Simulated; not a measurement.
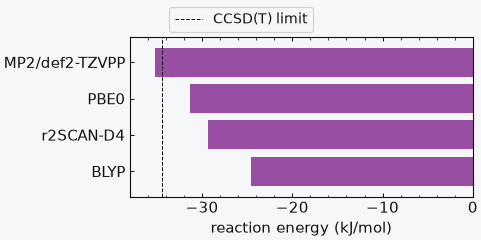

Electronic reaction energy of CH₅CdNO (C[O][Cd][NH2]) + SiH₄O (O[SiH3]) → CdSiNH₅O ([NH2][Cd][O][SiH3]) + CH₄O (CO) (SMILES in brackets) at several levels (functionals in def2-TZVPP unless a basis is named), isolated molecules at PBE0-D4 triple-zeta geometries, minima by their frequencies, no zero-point or thermal terms. The line is frozen-core CCSD(T) at the basis limit (MP2 extrapolated from triple and quadruple zeta, plus CCSD(T) less MP2 in a smaller set). No dispersion term is added to PBE0 and BLYP. The distance of MP2/def2-TZVPP to the limit includes basis error. Core potentials past Kr.

Q: What do zero-point energy and temperature add?

A: Zero-point change 2.4 kJ/mol; at 298.15 K and 1 bar the CCSD(T) limit plus thermal terms gives an enthalpy of reaction of −31.4 and a free energy of −34.6 kJ/mol (harmonic PBE0-D4 modes, ideal gas).

Q: Give the values.

A:
```tsv
level	kJ/mol	less CCSD(T) limit
MP2/def2-TZVPP	−35.2	−0.7
PBE0	−31.3	3.2
r2SCAN-D4	−29.4	5.1
BLYP	−24.6	9.8
CCSD(T) limit	−34.5	0.0
```

Known limits of this run: outer-core shells are correlated without core-valence functions, which makes the correlated values less sure; one conformer of each flexible molecule.
